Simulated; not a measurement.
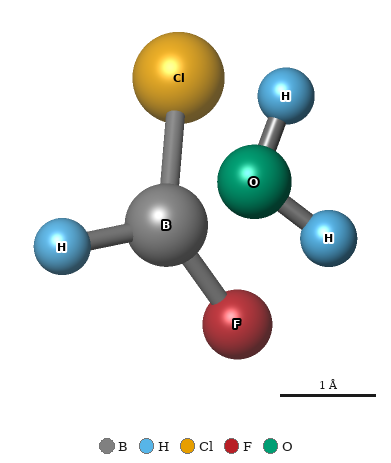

Fig. 1: The structure as given in the input (ball-and-stick view, seen at an oblique angle). Bond lengths as drawn: B–Cl 1.85 Å, B–F 1.37 Å, B–H 1.20 Å and H–O 0.99 Å.

**Nudged elastic band, with input and output: BH3ClOF**

System: BH3ClOF.
Method: RKS PBE-D4/6-31G*.

One setting was made poor on purpose. It belongs to a series of runs on one base structure; here: band between the two ends.

## Input
```yaml
crystal:
  periodic: [false, false, false]
  atoms:
    - { symbol: B, position_ang: [0.05277, 0.056519, 0.229132] }
    - { symbol: H, position_ang: [0.442712, 0.803329, 1.086069] }
    - { symbol: Cl, position_ang: [1.18842, -0.117418, -1.226002] }
    - { symbol: F, position_ang: [-1.277758, 0.052629, -0.082079] }
    - { symbol: O, position_ang: [0.214868, -1.529298, 0.960015] }
    - { symbol: H, position_ang: [0.807544, -2.014472, 0.336547] }
    - { symbol: H, position_ang: [-0.683456, -1.91229, 0.827119] }
basis:
  gaussian: { orbitals: "6-31G*" }
hamiltonian:
  xc: pbe
  dispersion: d4
neb:
  order_check: false
  images: 9
  f_tol: 0.2
  max_iterations: 60
  final_atoms:
    - { symbol: B, position_ang: [0.0092535, -0.63689684, -0.88209072] }
    - { symbol: H, position_ang: [0.2823838, -0.02524242, 3.04682427] }
    - { symbol: Cl, position_ang: [1.22909375, 0.34307255, -1.695878] }
    - { symbol: F, position_ang: [-1.28211632, -0.47948507, -1.20341843] }
    - { symbol: O, position_ang: [0.40766902, -1.53613277, 0.0569986] }
    - { symbol: H, position_ang: [-0.36414874, -2.00878107, 0.43023564] }
    - { symbol: H, position_ang: [0.46296498, -0.31753538, 2.37812964] }
  initial_path:
    images:
      - { positions_ang: [[0.05277, 0.056519, 0.229132], [0.442712, 0.803329, 1.086069], [1.18842, -0.117418, -1.226002], [-1.277758, 0.052629, -0.082079], [0.214868, -1.529298, 0.960015], [0.807544, -2.014472, 0.336547], [-0.683456, -1.91229, 0.827119]] }
      - { positions_ang: [[0.02127326, 0.03883712, 0.18067057], [0.37248217, 0.65423816, 1.17118034], [1.22395466, -0.08076486, -1.2103067], [-1.2855467, 0.0064652, -0.16868939], [0.26768194, -1.53127277, 0.87701284], [0.61912494, -2.0668693, 0.31492686], [-0.47387027, -1.68163457, 0.96600648]] }
      - { positions_ang: [[-0.01022348, 0.02115524, 0.13220914], [0.30225234, 0.50514733, 1.25629169], [1.25948932, -0.04411172, -1.1946114], [-1.2933354, -0.03969859, -0.25529977], [0.32049588, -1.53324754, 0.79401068], [0.43070588, -2.11926659, 0.29330671], [-0.26428454, -1.45097913, 1.10489396]] }
      - { positions_ang: [[-0.04172022, 0.00347336, 0.0837477], [0.23202251, 0.35605649, 1.34140303], [1.29502398, -0.00745858, -1.1789161], [-1.3011241, -0.08586239, -0.34191016], [0.37330982, -1.53522231, 0.71100852], [0.24228682, -2.17166389, 0.27168657], [-0.05469881, -1.2203237, 1.24378144]] }
      - { positions_ang: [[-0.07321695, -0.01420852, 0.03528627], [0.16179268, 0.20696566, 1.42651438], [1.33055864, 0.02919457, -1.1632208], [-1.3089128, -0.13202618, -0.42852055], [0.42612375, -1.53719707, 0.62800636], [0.05386775, -2.22406119, 0.25006642], [0.15488692, -0.98966827, 1.38266892]] }
      - { positions_ang: [[-0.10471369, -0.0318904, -0.01317516], [0.09156286, 0.05787482, 1.51162572], [1.3660933, 0.06584771, -1.1475255], [-1.3167015, -0.17818998, -0.51513093], [0.47893769, -1.53917184, 0.5450042], [-0.13455131, -2.27645848, 0.22844628], [0.36447265, -0.75901283, 1.5215564]] }
      - { positions_ang: [[-0.08192025, -0.15289169, -0.18695827], [0.12972704, 0.04125138, 1.81866543], [1.33869339, 0.12129268, -1.257196], [-1.30978446, -0.23844899, -0.65278843], [0.46468396, -1.53856403, 0.44740308], [-0.18047079, -2.222923, 0.26880415], [0.38417112, -0.67071734, 1.69287105]] }
      - { positions_ang: [[-0.05912681, -0.27389298, -0.36074138], [0.16789123, 0.02462793, 2.12570514], [1.31129348, 0.17673764, -1.3668665], [-1.30286743, -0.29870801, -0.79044593], [0.45043022, -1.53795621, 0.34980196], [-0.22639028, -2.16938752, 0.30916202], [0.40386958, -0.58242185, 1.8641857]] }
      - { positions_ang: [[-0.03633337, -0.39489426, -0.5345245], [0.20605542, 0.00800448, 2.43274485], [1.28389357, 0.23218261, -1.476537], [-1.29595039, -0.35896703, -0.92810343], [0.43617649, -1.5373484, 0.25220084], [-0.27230977, -2.11585203, 0.34951989], [0.42356805, -0.49412636, 2.03550035]] }
      - { positions_ang: [[-0.01353994, -0.51589555, -0.70830761], [0.24421961, -0.00861897, 2.73978456], [1.25649366, 0.28762758, -1.5862075], [-1.28903335, -0.41922605, -1.06576093], [0.42192276, -1.53674058, 0.15459972], [-0.31822925, -2.06231655, 0.38987776], [0.44326651, -0.40583087, 2.20681499]] }
      - { positions_ang: [[0.0092535, -0.63689684, -0.88209072], [0.2823838, -0.02524242, 3.04682427], [1.22909375, 0.34307255, -1.695878], [-1.28211632, -0.47948507, -1.20341843], [0.40766902, -1.53613277, 0.0569986], [-0.36414874, -2.00878107, 0.43023564], [0.46296498, -0.31753538, 2.37812964]] }
```

Run on 1 thread of Arm Neoverse V2, 24 GiB of memory available, shared host.

Command:
```bash
dft run input.yaml --threads 1 --pin off --max-ram 2048MiB --backend cpu --events-out ev --progress --plain --runs-dir out
```

## The program's output
```
Engine: dft, aarch64-unknown-linux-gnu
Functional definition: PBE
  parameter kappa = 0.804
  parameter beta = 0.06672455060314922
  exchange = pbe_x(kappa = kappa, mu = beta*pi^2/3)
  correlation = pbe_c(beta = beta)
771 factors; their error is unknown
mean field evaluation 1: about -17998.9834 eV, gradient 4.6e1 eV
mean field evaluation 2: about -17992.4525 eV, gradient 7.8e1 eV
mean field evaluation 4: about -18002.5367 eV, gradient 1.9e0 eV
mean field evaluation 8: about -18002.5450 eV, gradient 5.7e-2 eV
mean field evaluation 16: about -18002.5043 eV, gradient 4.3e-5 eV
mean field -18002.50434077 eV, -661.5798319877 hartree, gradient 4.3e-5 eV, S^2 0.000000; 0 other end points of the search recorded, 0 dependent functions left out
the calculation of the forces begins
reference -18002.50436338 eV, -661.5798328186 hartree; 21, 21 occupied and 49, 49 virtual orbitals, 771 factors
771 factors; their error is unknown
mean field evaluation 32: about -18003.3181 eV, gradient 5.0e-5 eV
mean field -18003.31807900 eV, -661.6097363158 hartree, gradient 5.0e-5 eV, S^2 0.000000; 0 other end points of the search recorded, 0 dependent functions left out
[... from here on the field's lines of each further geometry are left out, up to the last ...]
NEB iter   1: max|band force component| = 4.215e1 eV/Å  barrier→ = 7.3908 eV  barrier← = 8.1947 eV  Δτ_max = 0.2000 Å  (279 SCF iters)
NEB iter   2: max|band force component| = 6.432e0 eV/Å  barrier→ = 1.5579 eV  barrier← = 2.3618 eV  Δτ_max = 0.1948 Å  (298 SCF iters)
NEB iter   3: max|band force component| = 6.313e0 eV/Å  barrier→ = 1.3989 eV  barrier← = 2.2028 eV  Δτ_max = 0.1026 Å  (274 SCF iters)
NEB iter   4: max|band force component| = 1.637e0 eV/Å  barrier→ = 1.1186 eV  barrier← = 1.9224 eV  Δτ_max = 0.1995 Å  (255 SCF iters)
NEB iter   5: max|band force component| = 2.143e0 eV/Å  barrier→ = 0.9613 eV  barrier← = 1.7652 eV  Δτ_max = 0.0995 Å  (264 SCF iters)
NEB iter   6: max|band force component| = 2.426e0 eV/Å  barrier→ = 0.9734 eV  barrier← = 1.7773 eV  Δτ_max = 0.0504 Å  (252 SCF iters)
NEB iter   7: max|band force component| = 1.219e0 eV/Å  barrier→ = 0.9924 eV  barrier← = 1.7962 eV  CI = image 5  Δτ_max = 0.1015 Å  (249 SCF iters)
NEB iter   8: max|band force component| = 4.432e-1 eV/Å  barrier→ = 1.0852 eV  barrier← = 1.8890 eV  CI = image 5  Δτ_max = 0.2000 Å  (241 SCF iters)
NEB iter   9: max|band force component| = 2.666e0 eV/Å  barrier→ = 1.0786 eV  barrier← = 1.8824 eV  CI = image 5  Δτ_max = 0.1005 Å  (245 SCF iters)
NEB iter  10: max|band force component| = 8.972e-1 eV/Å  barrier→ = 1.0730 eV  barrier← = 1.8769 eV  CI = image 5  Δτ_max = 0.1570 Å  (250 SCF iters)
NEB iter  11: max|band force component| = 7.722e-1 eV/Å  barrier→ = 1.0710 eV  barrier← = 1.8749 eV  CI = image 5  Δτ_max = 0.0605 Å  (255 SCF iters)
the calculation of the forces begins
reference -18003.31099621 eV, -661.6094760282 hartree; 21, 21 occupied and 49, 49 virtual orbitals, 771 factors
771 factors; their error is unknown
mean field evaluation 1056: about -18001.4312 eV, gradient 1.3e-4 eV
mean field -18001.43119882 eV, -661.5403947483 hartree, gradient 1.3e-5 eV, S^2 0.000000; 1 other end points of the search recorded, 0 dependent functions left out
the calculation of the forces begins
reference -18001.43122036 eV, -661.5403955399 hartree; 21, 21 occupied and 49, 49 virtual orbitals, 771 factors
NEB iter  12: max|band force component| = 1.162e-1 eV/Å  barrier→ = 1.0707 eV  barrier← = 1.8746 eV  CI = image 5  Δτ_max = 0.0000 Å  (481 SCF iters)
```

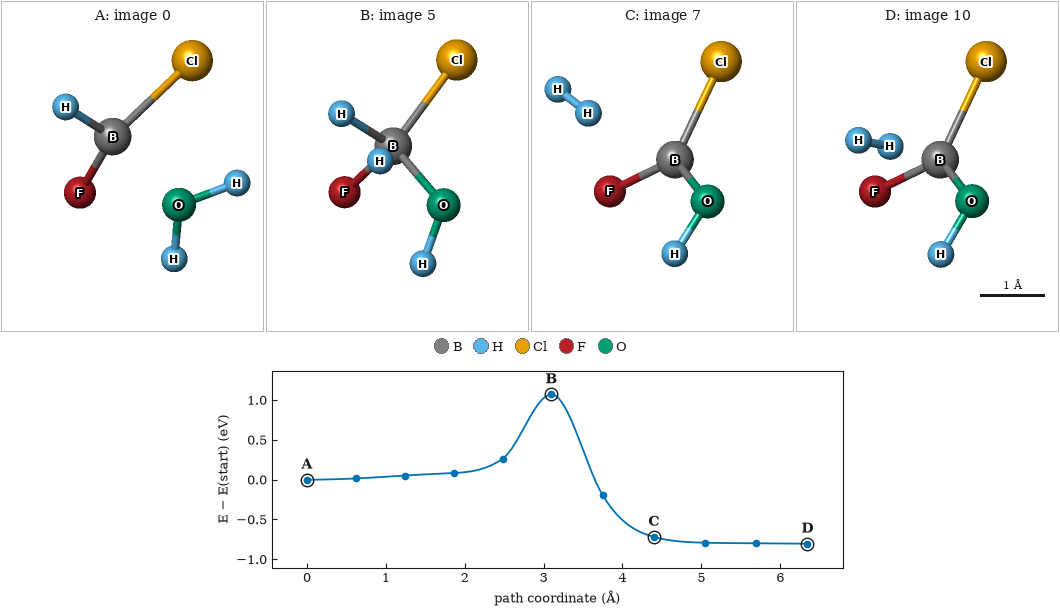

Fig. 2: Images of the last band (counted from 0; ball-and-stick, seen at a tilt) above the energy along the path; the line is a cubic interpolation that uses the forces. The highest image is number 5, 1.071 eV above the start and 1.875 eV above the end (the climbing image); the end lies 0.804 eV below the start. The path is 6.35 Å long. The band converged in 12 iterations.

```
Total energy: -18001.54062474 eV, -661.5444160767 hartree
Atom 0 at     0.064903    -0.304114    -0.000903 Å, force    -0.028274    -0.018547     0.030320 eV/Å
Atom 1 at     0.143504     0.235076     1.258310 Å, force     0.001406     0.003753     0.001254 eV/Å
Atom 2 at     1.328026     0.477897    -1.006051 Å, force     0.011620     0.002216    -0.012389 eV/Å
Atom 3 at    -1.227264    -0.260773    -0.412833 Å, force     0.018021     0.001393    -0.005394 eV/Å
Atom 4 at     0.472334    -1.738106     0.482334 Å, force    -0.013663     0.015766    -0.018361 eV/Å
Atom 5 at    -0.354024    -2.273273     0.470759 Å, force     0.013032     0.001406     0.008569 eV/Å
Atom 6 at     0.317622    -0.797708     1.339184 Å, force    -0.002143    -0.005987    -0.003999 eV/Å
Dipole moment:    -0.289332    -0.388423     0.460125 e Å
this run last wrote the band of iteration 12 to [file]
```

## The last band as extended XYZ (Å, eV, eV/Å)
```
7
Properties=species:S:1:pos:R:3:forces:R:3 image=0 energy=-18002.61131
B     0.0528    0.0565    0.2291   -0.0006   0.0094   0.0003
H     0.4427    0.8033    1.0861    0.0005  -0.0064   0.0039
Cl    1.1884   -0.1174   -1.2260    0.0053  -0.0035  -0.0044
F    -1.2778    0.0526   -0.0821   -0.0053  -0.0038   0.0021
O     0.2149   -1.5293    0.9600    0.0005   0.0057  -0.0066
H     0.8075   -2.0145    0.3365   -0.0070  -0.0002   0.0058
H    -0.6835   -1.9123    0.8271    0.0066  -0.0011  -0.0011
7
Properties=species:S:1:pos:R:3:forces:R:3 image=1 energy=-18002.59604
B     0.0666    0.0503    0.1876    0.0003  -0.0005   0.0028
H     0.3358    0.7853    1.1014    0.0078   0.0066  -0.0016
Cl    1.2965   -0.0076   -1.1825   -0.0088  -0.0119  -0.0037
F    -1.2387   -0.0321   -0.2107   -0.0043   0.0052   0.0116
O     0.3221   -1.5321    0.8959   -0.0057  -0.0016   0.0020
H     0.5288   -2.1122    0.1246    0.0291   0.0075   0.0080
H    -0.5662   -1.8125    1.2145   -0.0184  -0.0054  -0.0191
7
Properties=species:S:1:pos:R:3:forces:R:3 image=2 energy=-18002.55965
B     0.0673    0.0332    0.1222    0.0057   0.0001   0.0022
H     0.2386    0.7303    1.0919    0.0085   0.0106  -0.0020
Cl    1.3438    0.1272   -1.1830   -0.0128  -0.0154  -0.0052
F    -1.2115   -0.1258   -0.3350   -0.0074   0.0092   0.0140
O     0.4025   -1.5493    0.8136   -0.0034   0.0032   0.0096
H     0.1766   -2.1951    0.1040    0.0408   0.0010  -0.0072
H    -0.2722   -1.6815    1.5172   -0.0315  -0.0087  -0.0114
7
Properties=species:S:1:pos:R:3:forces:R:3 image=3 energy=-18002.52781
B     0.0536    0.0069    0.0638    0.0024  -0.0018   0.0003
H     0.1323    0.6580    1.0795    0.0022   0.0251  -0.0035
Cl    1.3556    0.2858   -1.1720   -0.0083  -0.0090  -0.0078
F    -1.1948   -0.2379   -0.4428    0.0022   0.0066   0.0062
O     0.4495   -1.6041    0.7181   -0.0054   0.0081   0.0118
H    -0.1740   -2.1983    0.2399    0.0205  -0.0012  -0.0133
H     0.1228   -1.5714    1.6443   -0.0136  -0.0278   0.0063
7
Properties=species:S:1:pos:R:3:forces:R:3 image=4 energy=-18002.34889
B     0.0310   -0.0781    0.0263   -0.0619   0.3048   0.0443
H     0.0873    0.4341    1.1379   -0.0815   0.2660  -0.1404
Cl    1.3436    0.4368   -1.0969    0.0102  -0.0268  -0.1289
F    -1.2157   -0.2722   -0.4903    0.0023  -0.0259  -0.0944
O     0.4649   -1.6904    0.5935    0.0221   0.0696   0.0788
H    -0.3539   -2.2272    0.4777    0.0070   0.0550   0.0001
H     0.3878   -1.2640    1.4825    0.1016  -0.6427   0.2405
7
Properties=species:S:1:pos:R:3:forces:R:3 image=5 energy=-18001.54060
B     0.0649   -0.3041   -0.0009   -0.0283  -0.0185   0.0303
H     0.1435    0.2351    1.2583    0.0014   0.0038   0.0013
Cl    1.3280    0.4779   -1.0061    0.0116   0.0022  -0.0124
F    -1.2273   -0.2608   -0.4128    0.0180   0.0014  -0.0054
O     0.4723   -1.7381    0.4823   -0.0137   0.0158  -0.0184
H    -0.3540   -2.2733    0.4708    0.0130   0.0014   0.0086
H     0.3176   -0.7977    1.3392   -0.0021  -0.0060  -0.0040
7
Properties=species:S:1:pos:R:3:forces:R:3 image=6 energy=-18002.80554
B     0.0803   -0.5532   -0.2455    0.0474  -0.7025  -0.6797
H     0.1525    0.2457    1.5271    0.0205   0.0742   0.6903
Cl    1.3149    0.4966   -0.9642   -0.0202  -0.0224   0.0539
F    -1.2151   -0.2311   -0.3904    0.0455   0.0487   0.0268
O     0.4549   -1.8082    0.1997   -0.0693  -0.1734  -0.7178
H    -0.3524   -2.3081    0.4363    0.0046  -0.0901  -0.0124
H     0.3099   -0.5027    1.5678   -0.0286   0.8656   0.6388
7
Properties=species:S:1:pos:R:3:forces:R:3 image=7 energy=-18003.32994
B     0.0630   -0.6334   -0.4562    0.0032  -0.0584  -0.1230
H     0.1345    0.3359    1.9077   -0.0139   0.0473   0.1578
Cl    1.3123    0.4502   -1.0731    0.0028  -0.0213  -0.0480
F    -1.2130   -0.2238   -0.4499    0.0036  -0.0086  -0.0232
O     0.4217   -1.8719   -0.0200   -0.0272  -0.0115  -0.0748
H    -0.3642   -2.3486    0.3170    0.0065  -0.0258  -0.0359
H     0.3907   -0.3695    1.9053    0.0250   0.0781   0.1472
7
Properties=species:S:1:pos:R:3:forces:R:3 image=8 energy=-18003.40302
B     0.0344   -0.6585   -0.6138   -0.0024  -0.0135  -0.0322
H     0.1856    0.3671    2.3767    0.0013  -0.0071   0.0163
Cl    1.2870    0.4166   -1.2371   -0.0022  -0.0008  -0.0023
F    -1.2476   -0.2731   -0.6664   -0.0022   0.0050   0.0014
O     0.3998   -1.8630   -0.1004   -0.0148  -0.0170   0.0160
H    -0.3868   -2.3572    0.2097    0.0198   0.0203  -0.0132
H     0.4728   -0.2929    2.1621    0.0005   0.0130   0.0141
7
Properties=species:S:1:pos:R:3:forces:R:3 image=9 energy=-18003.41048
B     0.0092   -0.6502   -0.7614    0.1155  -0.0588   0.1052
H     0.2667    0.2023    2.7993   -0.0358   0.0827   0.0964
Cl    1.2582    0.4073   -1.4151   -0.0009   0.0448  -0.0340
F    -1.2808   -0.3731   -0.9796   -0.0692   0.0254  -0.0571
O     0.3934   -1.7323   -0.0302    0.0135   0.0483  -0.0862
H    -0.3920   -2.2417    0.2497   -0.0585  -0.0531   0.0732
H     0.4904   -0.2734    2.2682    0.0355  -0.0893  -0.0975
7
Properties=species:S:1:pos:R:3:forces:R:3 image=10 energy=-18003.41518
B     0.0093   -0.6369   -0.8821   -0.0246   0.0047  -0.0113
H     0.2824   -0.0252    3.0468    0.0047  -0.0080  -0.0184
Cl    1.2291    0.3431   -1.6959    0.0022  -0.0004   0.0012
F    -1.2821   -0.4795   -1.2034    0.0167  -0.0020   0.0051
O     0.4077   -1.5361    0.0570    0.0042  -0.0053   0.0067
H    -0.3641   -2.0088    0.4302    0.0017   0.0035  -0.0019
H     0.4630   -0.3175    2.3781   -0.0048   0.0074   0.0187
```

## Results in brief

| quantity | value |
| --- | --- |
| outcome | converged |
| highest image above the start | 1.071 eV |
| highest image above the end | 1.875 eV |
| wall time | 2.8 min |
| peak memory | 0.12 GiB |

## Notes

A deliberately poor setting: loose force. Whether the highest image is a saddle point, and of what order, was not checked.
